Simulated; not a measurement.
# Simulated STM of Rh(100)-(2x1)-Pb surface alloy, part 2 of 3

What would an STM show on Rh(100)-(2x1)-Pb surface alloy at several biases?

Plane-wave DFT, PBE, built-in PAW (the session's first sound run).

So far, work function, upper face (eV): step 2 (relaxing the slab) 4.04.

### 3. Band densities for the images

This step: plane-wave DFT, PBE, built-in PAW; Tersoff-Hamann images.

In the Tersoff-Hamann model the current follows the density of the states between the Fermi level and the bias, at the tip's place. That density is a faint tail, so the mesh is dense, empty bands are added and converged tightly, and narrow windows give the spectrum.

input.yaml

```yaml
crystal:
  lattice:
    - [5.374011537, 0.0, 0.0]
    - [0.0, 2.6870057685, 0.0]
    - [0.0, 0.0, 23.064]
  atoms:
    - { symbol: Rh, position: [0.25, 0.5, 0.3685397156] }
    - { symbol: Rh, position: [0.75, 0.5, 0.3685397156] }
    - { symbol: Rh, position: [0.0, 0.0, 0.4509191814] }
    - { symbol: Rh, position: [0.5, 0.0, 0.4509191814] }
    - { symbol: Rh, position: [0.25207565, 0.5, 0.5336030681] }
    - { symbol: Rh, position: [0.74792435, 0.5, 0.5336030681] }
    - { symbol: Rh, position: [0.0, 0.0, 0.6156158216] }
    - { symbol: Pb, position: [0.5, 0.0, 0.6404794686] }
kpoints:
  mp_grid: { grid: [12, 22, 1] }
hamiltonian:
  xc: pbe
scf:
  occupations: { method: fermi_dirac, width: 0.05 }
  convergence: { dr2_threshold: 1.0e-09 }
  n_extra_bands: 18
efield:
  axis: 3
  dipole_correction: true
  ramp_position: 0.97
  ramp_width: 0.06
output:
  band_densities:
    - { e_range: [-0.3, 0] }
    - { e_range: [-1.0, 0] }
    - { e_range: [-2.0, 0] }
    - { e_range: [0, 0.3] }
    - { e_range: [0, 1.0] }
    - { e_range: [0, 2.0] }
    - { e_range: [-2.0, -1.8] }
    - { e_range: [-1.8, -1.6] }
    - { e_range: [-1.6, -1.4] }
    - { e_range: [-1.4, -1.2] }
    - { e_range: [-1.2, -1.0] }
    - { e_range: [-1.0, -0.8] }
    - { e_range: [-0.8, -0.6] }
    - { e_range: [-0.6, -0.4] }
    - { e_range: [-0.4, -0.2] }
    - { e_range: [-0.2, 0.0] }
    - { e_range: [0.0, 0.2] }
    - { e_range: [0.2, 0.4] }
    - { e_range: [0.4, 0.6] }
    - { e_range: [0.6, 0.8] }
    - { e_range: [0.8, 1.0] }
    - { e_range: [1.0, 1.2] }
    - { e_range: [1.2, 1.4] }
    - { e_range: [1.4, 1.6] }
    - { e_range: [1.6, 1.8] }
    - { e_range: [1.8, 2.0] }
  band_residual_tolerance: 0.0001
  dos: { projected: true, e_range: [-5, 4] }
  write_potential: true
  write_density: true
  volumetric_format: npy
```

The run is started by

```
> dft run input.yaml --threads 2 --pin off --max-ram 3072MiB --backend cpu --events-out ev --progress --plain --runs-dir out
```

Numbers of over 12 decimals in the logs are rounded to 6 here.

Output:

```text
[...]
Crystal: 8 atoms, lattice volume = 333.044 Å³
Basis set: ecut = 420 eV, 6525 PW (Γ)
Bands: 85, of which v1, the nominal top of the filled ones, is band 67 counted from 1 (66 counted from 0)
Symmetry: 4 space group operations
[...]
k-points: 84 of 264
[...]
SCF iter   1: F=—  HF=-56723.082835 eV  |F-HF|=—  |Δ(HF+E_count)|=         —  Δρ=1.18e-2  dr2=4.71e0  ethr=1.77e-3  p=0.111 e·Å  D=6.01e-2 V/Å  ΔV_dip=-1.39 eV  dr2_dipole=1.69e0  V_vac-E_F(+/−)=3.46/4.84 eV  ⟨swp⟩=8.3  Hψ=33732  notcnv=0  defer=252
[...]
SCF iter  11: F=-56722.981996 eV  HF=-56722.981996 eV  |F-HF|=4.51e-9  |Δ(HF+E_count)|=   1.36e-8  Δρ=4.06e-7  dr2=9.81e-10  ethr=1.00e-12  p=0.076 e·Å  D=4.15e-2 V/Å  ΔV_dip=-0.96 eV  dr2_dipole=2.40e-11  V_vac-E_F(+/−)=4.06/5.01 eV  ⟨swp⟩=16.9  Hψ=34525  notcnv=0
SCF 1 converged in 11 iterations: F = -56722.981996 eV  dr2 = 9.81e-10
[...]
WARN: The output density's exchange-correlation potential varies sharply where the density is thin. Do not read a vacuum level from v_tot or v_xc, or from such a field of the output density. On a cell that repeats whose density bears no net charge and no dipole along the vacuum's axis use v_es (v_loc + v_h of the components); under efield.dipole_correction with no amplitude use v_es + v_field, which holds any externa [...]
SCF converged after 11 iterations
Free energy (F): -56722.981996 eV
[...]
Internal energy: -56722.893050 eV  (E = F + TS)
E sigma→0 (E₀):  -56722.937523 eV
Entropy (-TS):   -0.088946 eV (-11.118 meV/atom)
Fermi energy:    4.582190 eV
Dipole field:    D = 0.041554 V/Å  (p = 0.076481 e·Å, saw-weighted, corrected)
Work function:   Φ+ = 4.0564 eV   Φ− = 5.0148 eV
[...]
--- Band table (eV; the first three rows and the last of 84) ---
  k-point 0: bands = [... 63 lower, 3.9799, 4.4141, 4.4429, 4.7556, 4.8605, 5.0842, 5.1046, 5.2018, ... 14 higher]
  k-point 1: bands = [... 63 lower, 4.0600, 4.3768, 4.4460, 4.6102, 4.6884, 4.9596, 5.1215, 5.1560, ... 14 higher]
  k-point 2: bands = [... 63 lower, 4.1741, 4.2325, 4.3242, 4.3960, 4.5342, 4.9202, 5.0147, 5.0607, ... 14 higher]
  k-point 83: bands = [... 63 lower, 4.4335, 4.6526, 4.6902, 4.8863, 5.1463, 5.2102, 5.3154, 7.7512, ... 14 higher]
--- Band densities, each state counted as filled ---
  window                                       electrons  max residual (eV)  cut levels
  e_range: [-0.3, 0]                            3.310606             5.2e-6           0
  e_range: [-1, 0]                             13.007576             5.2e-6           0
  e_range: [-2, 0]                             24.454545             5.2e-6           0
  e_range: [0, 0.3]                             3.378788             1.9e-5           0
  e_range: [0, 1]                              10.212121             5.0e-5           0
  e_range: [0, 2]                              13.318182             5.0e-5           0
  e_range: [-2, -1.8]                           2.151515             3.0e-6           0
  e_range: [-1.8, -1.6]                         2.257576             3.1e-6           0
  e_range: [-1.6, -1.4]                         2.295455             2.9e-6           0
  e_range: [-1.4, -1.2]                         2.265152             3.1e-6           0
  e_range: [-1.2, -1]                           2.477273             3.2e-6           0
  e_range: [-1, -0.8]                           2.462121             3.0e-6           0
  e_range: [-0.8, -0.6]                         2.659091             3.0e-6           0
  e_range: [-0.6, -0.4]                         3.083333             3.2e-6           0
  e_range: [-0.4, -0.2]                         2.446970             3.2e-6           0
  e_range: [-0.2, 0]                            2.356061             5.2e-6           0
  e_range: [0, 0.2]                             2.121212             1.9e-5           0
  e_range: [0.2, 0.4]                           2.560606             2.7e-5           0
  e_range: [0.4, 0.6]                           2.681818             4.9e-5           0
  e_range: [0.6, 0.8]                           2.053030             5.0e-5           0
  e_range: [0.8, 1]                             0.795455             3.6e-5           0
  e_range: [1, 1.2]                             0.727273             3.8e-5           0
  e_range: [1.2, 1.4]                           0.628788             3.5e-5           0
  e_range: [1.4, 1.6]                           0.727273             3.3e-5           0
  e_range: [1.6, 1.8]                           0.462121             4.9e-5           0
  e_range: [1.8, 2]                             0.560606             4.9e-5           0
```

The job ended after 3.2 min (2 threads of AMD EPYC 7R43, shared host; peak memory 2.4 GiB).

Numbers from this step:

- energy at zero smearing: -56722.9375 eV
- work function, upper face: 4.056 eV
- work function, lower face: 5.015 eV
- dipole along the normal: 0.07648 e·Å
- decay constant at -0.3 V: 1.157 Å⁻¹
- decay constant at -1 V: 1.172 Å⁻¹
- decay constant at -2 V: 1.202 Å⁻¹
- decay constant at +0.3 V: 1.123 Å⁻¹
- decay constant at +1 V: 1.036 Å⁻¹
- decay constant at +2 V: 0.9337 Å⁻¹
- step between the vacuum levels: -0.9584 eV

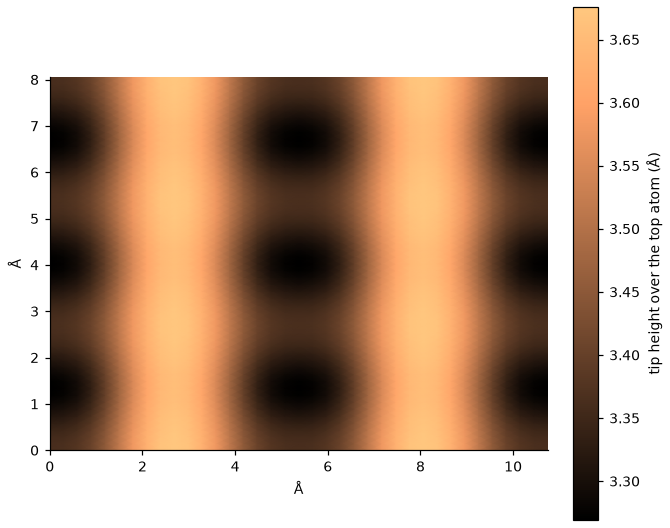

Tip height over the top atom over a1 and a2. Constant current at the density 2.630e-05 e/Å^3, sample bias +0.3 V. The cell is repeated, with its origin at the lower left corner.

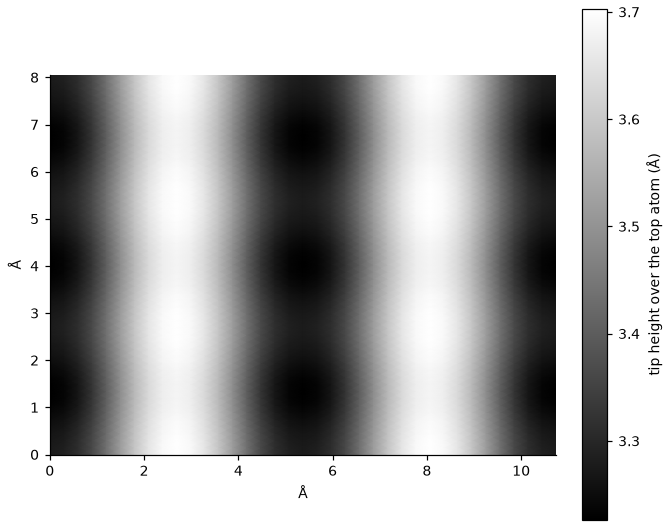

Tip height over the top atom over a1 and a2. Constant current at the density 1.186e-04 e/Å^3, sample bias +1 V. The cell is repeated, with its origin at the lower left corner.

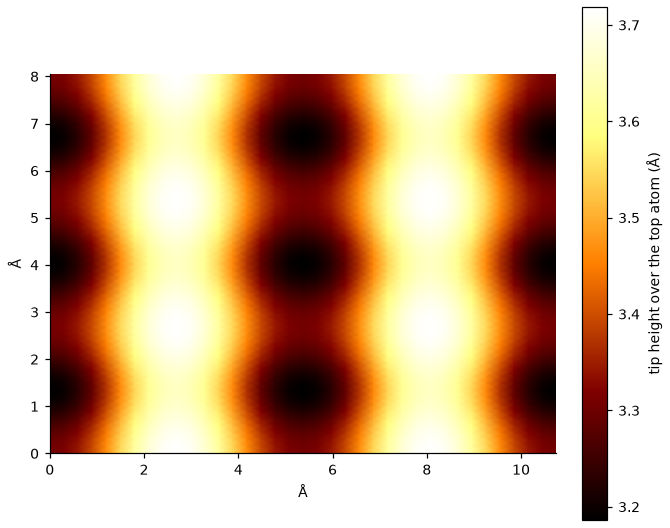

Tip height over the top atom over a1 and a2. Constant current at the density 1.841e-05 e/Å^3, sample bias -0.3 V. The cell is repeated, with its origin at the lower left corner.

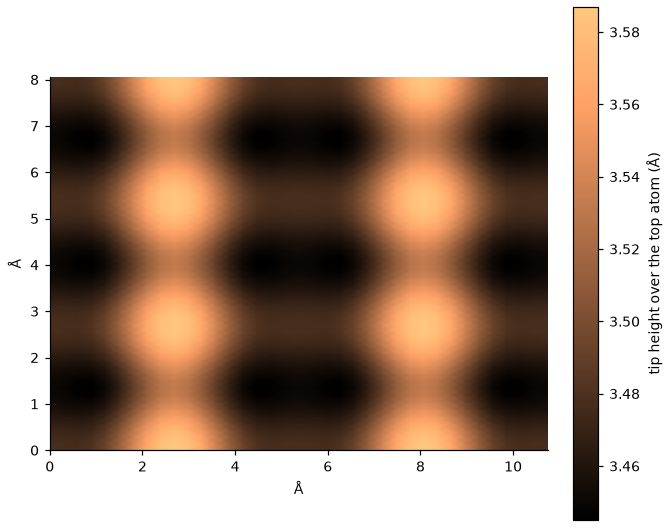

Tip height over the top atom over a1 and a2. Constant current at the density 1.102e-04 e/Å^3, sample bias -2 V. The cell is repeated, with its origin at the lower left corner.

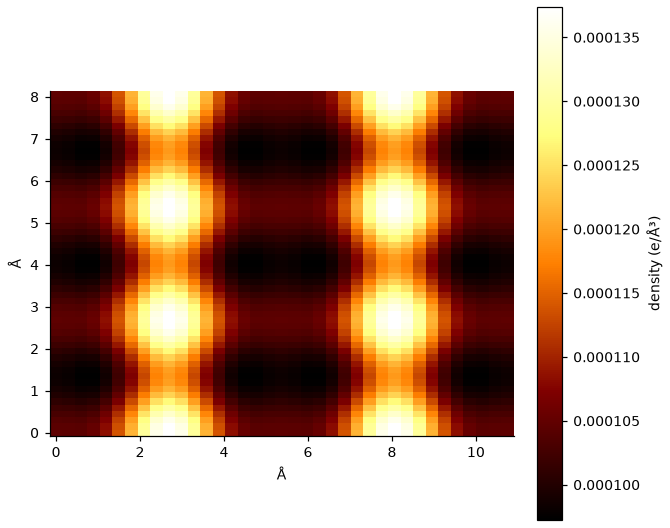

Density over a1 and a2. Constant height 3.5 Å over the top atom, sample bias -2 V. The cell is repeated, with its origin at the lower left corner.

Table of local density of states 4 A over the top atom by energy, zero at the Fermi level; values in e/(Å³ eV):

| energy (eV) | mean over the cell | over Pb (atom 8) | over Rh (atom 7) |
| --- | --- | --- | --- |
| -1.90 | 6.7e-6 | 1.0e-5 | 3.9e-6 |
| -1.70 | 9.2e-6 | 1.3e-5 | 6.4e-6 |
| -1.50 | 1.3e-5 | 1.5e-5 | 1.2e-5 |
| -1.30 | 1.3e-5 | 1.9e-5 | 9.6e-6 |
| -1.10 | 1.0e-5 | 1.3e-5 | 9.4e-6 |
| -0.90 | 1.6e-5 | 1.7e-5 | 1.8e-5 |
| -0.70 | 2.9e-5 | 2.3e-5 | 3.6e-5 |
| -0.50 | 2.6e-5 | 2.4e-5 | 3.0e-5 |
| -0.30 | 2.1e-5 | 2.3e-5 | 2.2e-5 |
| -0.10 | 2.3e-5 | 3.9e-5 | 1.3e-5 |
| 0.10 | 2.3e-5 | 3.3e-5 | 1.6e-5 |
| 0.30 | 3.5e-5 | 4.6e-5 | 2.9e-5 |
| 0.50 | 2.7e-5 | 3.4e-5 | 2.3e-5 |
| 0.70 | 5.3e-5 | 8.6e-5 | 2.9e-5 |
| 0.90 | 7.3e-5 | 1.1e-4 | 4.4e-5 |
| 1.10 | 9.0e-5 | 1.3e-4 | 5.4e-5 |
| 1.30 | 1.3e-4 | 2.0e-4 | 6.8e-5 |
| 1.50 | 1.4e-4 | 2.0e-4 | 1.0e-4 |
| 1.70 | 1.2e-4 | 1.9e-4 | 7.4e-5 |
| 1.90 | 2.2e-4 | 3.1e-4 | 1.5e-4 |

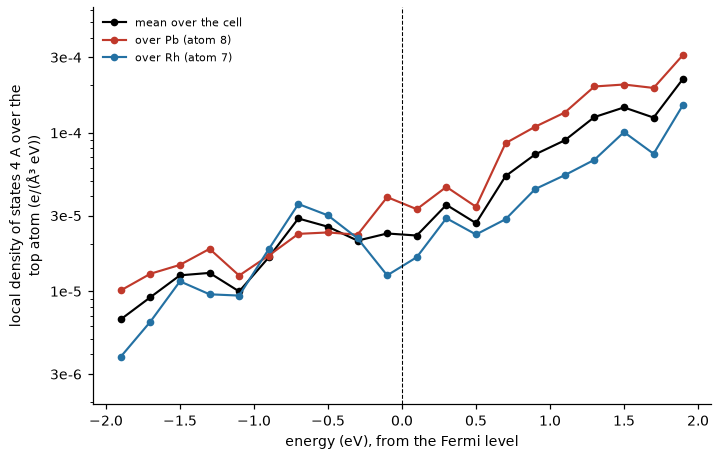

Local density of states 4 A over the top atom, plotted against energy.

States from 0 to 2 eV. Table of planar mean of the window's density by height over the top atom:

| height over the top atom (Å) | planar mean of the window's density (e/Å³) |
| --- | --- |
| 1.50 | 0.0151 |
| 1.75 | 0.0102 |
| 2.00 | 0.00678 |
| 2.25 | 0.00441 |
| 2.50 | 0.00284 |
| 2.75 | 0.00182 |
| 3.00 | 0.00116 |
| 3.25 | 7.4e-4 |
| 3.50 | 4.7e-4 |
| 3.75 | 2.9e-4 |
| 4.00 | 1.8e-4 |
| 4.25 | 1.1e-4 |
| 4.50 | 7.2e-5 |
| 4.75 | 4.5e-5 |
| 5.00 | 2.8e-5 |
| 5.25 | 1.7e-5 |
| 5.50 | 1.1e-5 |
| 5.75 | 6.8e-6 |
| 6.00 | 4.3e-6 |
| 6.25 | 2.7e-6 |
| 6.50 | 1.7e-6 |
| 6.75 | 1.1e-6 |

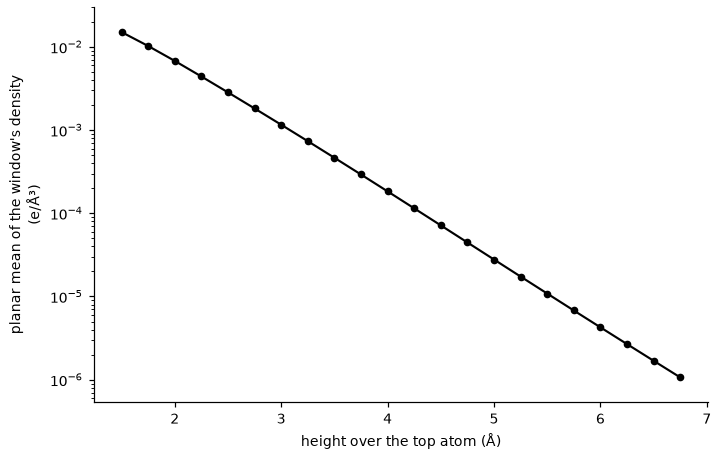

Planar mean of the window's density, plotted against height over the top atom.

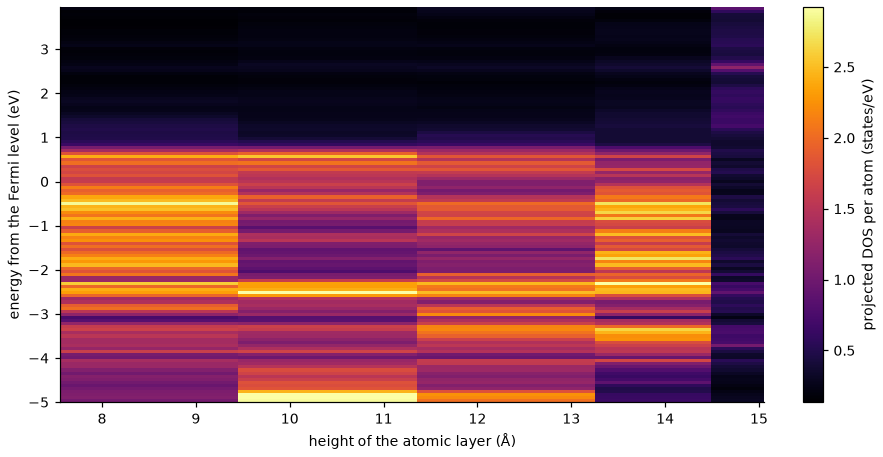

Projected DOS per atom over height of the atomic layer and energy from the Fermi level. Layers: Rh2 Rh2 Rh2 Rh Pb from below.

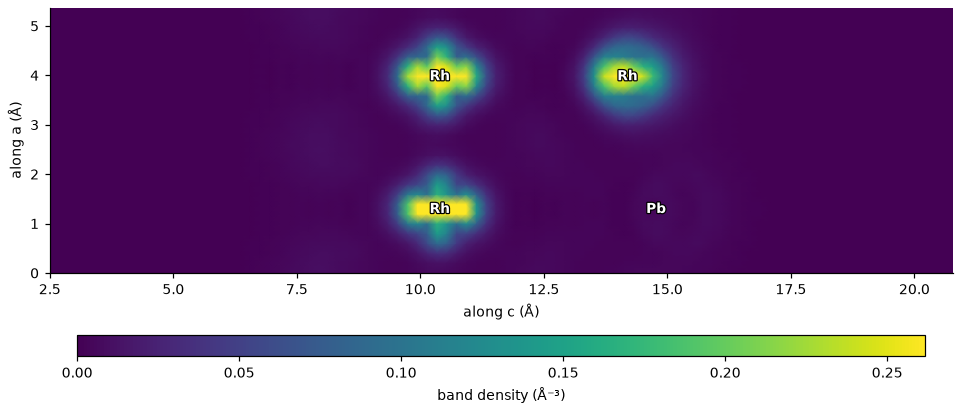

Band density in the ca plane at fractional y = 0.000, with atoms of Rh and Pb within 0.2 Å of it. The map starts off the cell's origin, so that atoms lie inside it. The far vacuum is left out of the map.

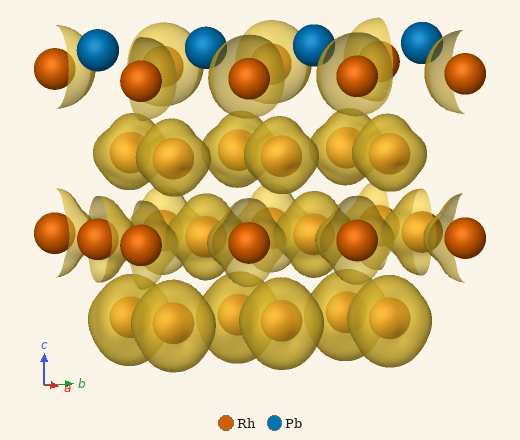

Surface of band density = 0.039 Å⁻³, which holds about 70 % of the integral of its size. 1×3×1 cells are drawn.

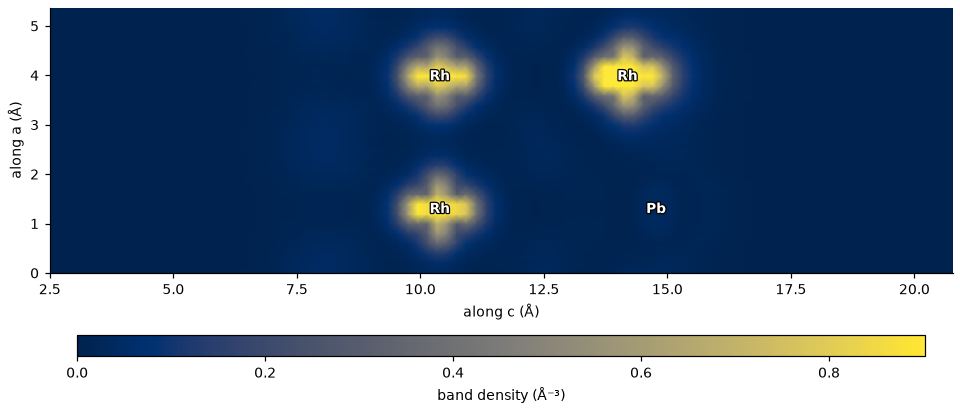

Band density in the ca plane at fractional y = 0.000, with atoms of Rh and Pb within 0.2 Å of it. The map starts off the cell's origin, so that atoms lie inside it. The far vacuum is left out of the map.

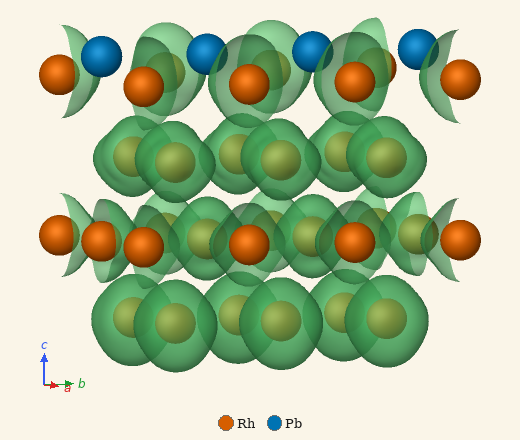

Surface of band density = 0.13 Å⁻³, which holds about 70 % of the integral of its size. 1×3×1 cells are drawn.

(Part 2 of 3 ends here.)

[Logs are printed without paths, hosts, clocks, repeated set-up lines and the standing remarks that a program may print on its own settings, such as how far it seeks lower states.]

[Hosts, paths, dates, database ids (printed as entryN), source tags and the programs' standing remarks are cut or masked in the printed files.]
